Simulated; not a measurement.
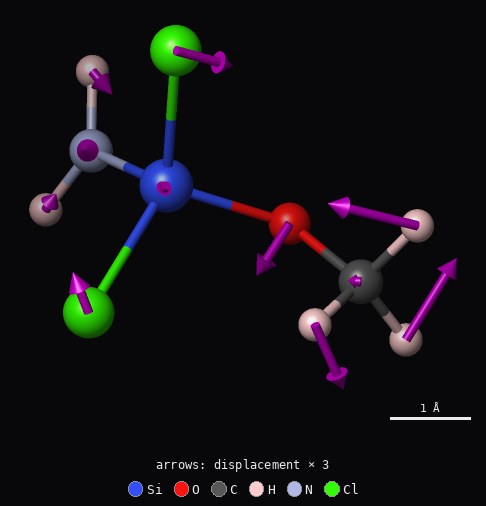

A relaxation of CH$_{5}$Cl$_{2}$NOSi. The starting structure is drawn; purple arrows show the displacements, 3 times their true length. The two geometries are superimposed by the best rigid fit.

The picture is a ball-and-stick view, seen from a free direction.

The run prepares the start of a later molecular dynamics calculation, from a guessed geometry.

Method: RKS PBE0-D4/def2-SVP.

Input
```yaml
crystal:
  periodic: [false, false, false]
  atoms:
    - { symbol: Si, position_ang: [0.0, 0.0, 0.0] }
    - { symbol: O, position_ang: [0.0, 0.0, 1.68] }
    - { symbol: C, position_ang: [-1.1112, -0.3437, 2.4945] }
    - { symbol: H, position_ang: [-1.814, -0.9775, 1.9143] }
    - { symbol: H, position_ang: [-0.7584, -0.9037, 3.3856] }
    - { symbol: H, position_ang: [-1.6313, 0.5809, 2.8212] }
    - { symbol: "N", position_ang: [1.7163, 0.0, -0.6061] }
    - { symbol: H, position_ang: [2.2145, -0.918, -0.7868] }
    - { symbol: H, position_ang: [2.2175, 0.918, -0.7783] }
    - { symbol: Cl, position_ang: [-1.0032, 1.7381, -0.7093] }
    - { symbol: Cl, position_ang: [-1.0032, -1.7381, -0.7093] }
basis:
  gaussian: { orbitals: def2-SVP }
hamiltonian:
  xc: pbe0
  dispersion: d4
relax:
  f_tol: 0.02
  max_steps: 40
```

Launched with:
```bash
dft run input.yaml --threads 2 --pin off --max-ram 3072MiB --backend cpu --events-out ev --progress --plain --runs-dir out
```

Which element moves most?

Answer. Hydrogen: up to 0.42 Å, against 0.31 Å for chlorine.

What happened in the run?

Answer. H6 moves most after the best rigid fit: 0.42 Å. Largest moves by element: H 0.42 Å, Cl 0.31 Å, O 0.26 Å, N 0.13 Å, Si 0.07 Å, C 0.06 Å. Among the contacts that change: Si1–N7 1.820 → 1.689 Å, Si1–Cl10 2.128 → 2.058 Å, N7–H8 1.060 → 1.013 Å, Si1–O2 1.680 → 1.641 Å. Bond angles that change, for instance: H8–N7–H9 120.0° → 113.5°, O2–Si1–N7 109.5° → 113.8°. Among other motions, groups turn about O2–C3 by about 35°. Over 16 geometry steps the energy falls by 52.5 kJ/mol. The largest force component goes from 2.2 to 0.018 eV/Å. The forces were under the threshold at step 11 (counted from 0), but the run went on from there. The run took 91 s on 2 threads of Arm Neoverse V1 (shared host), peak memory 0.28 GiB.
